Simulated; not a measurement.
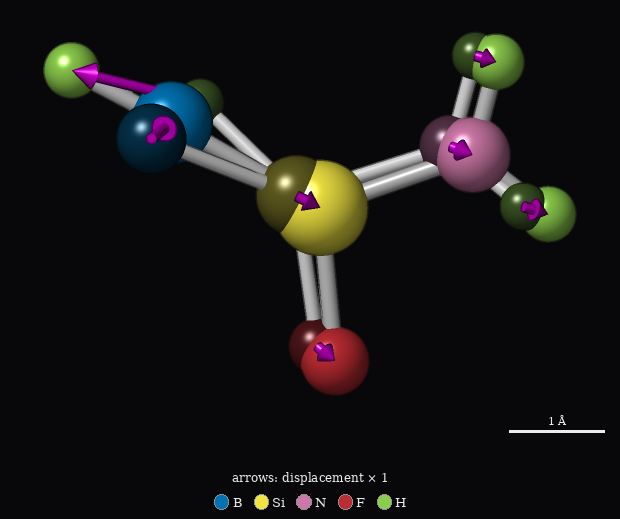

A relaxation of BSiNH$_{3}$F. The starting structure is drawn faded, the final one solid; purple arrows show the displacements, at their true length. The two geometries are superimposed by the best rigid fit.

Style: ball-and-stick. Shown face on.

The run was meant to prepare an end point of a later path (hydrogen shift) calculation, from a guessed geometry; whether the relaxed structure still is that end point isn't judged here.

The calculation used UKS B3LYP/def2-SVP. Settings: collinear spin; force threshold 0.02 eV/Å; at most 50 steps.

> Which element moves most?

Hydrogen: up to 1.48 Å, against 0.69 Å for boron.

> Describe the change and its energy.

The atom that moves furthest after the best rigid fit is an H atom (1.48 Å). Largest moves by element: H 1.48 Å, B 0.69 Å, Si 0.28 Å, N 0.28 Å, F 0.27 Å. Among the contacts that change: H–Si 1.440 → 3.001 Å, B–H 1.271 → 1.187 Å, N–Si 1.715 → 1.698 Å, B–Si 1.829 → 1.818 Å. Bonds break: H–Si (1.44 → 3.00 Å). Among the angles between lasting bonds that change: Si–B–H 51.6° → 174.2°, B–Si–N 137.1° → 130.6°, N–Si–F 98.5° → 103.7°. Over 16 accepted moves (18 points after the start) the energy falls by 58.6 kcal/mol. Largest force component: 5.9 eV/Å at the start, 0.011 eV/Å at the end. The line search rejected the trial steps at points 14, 17 of the run, counted from 0.

Run time: the B3LYP/def2-SVP relaxation behind this (7 atoms in its input) took 63 s of wall time on 2 threads of Arm Neoverse V2, with a peak memory of 0.23 GiB. Launch command: `dft run input.yaml --threads 2 --pin off --max-ram 3072MiB --backend cpu --events-out ev --progress --plain --runs-dir out`. The host was shared with other jobs. The program was a development build.
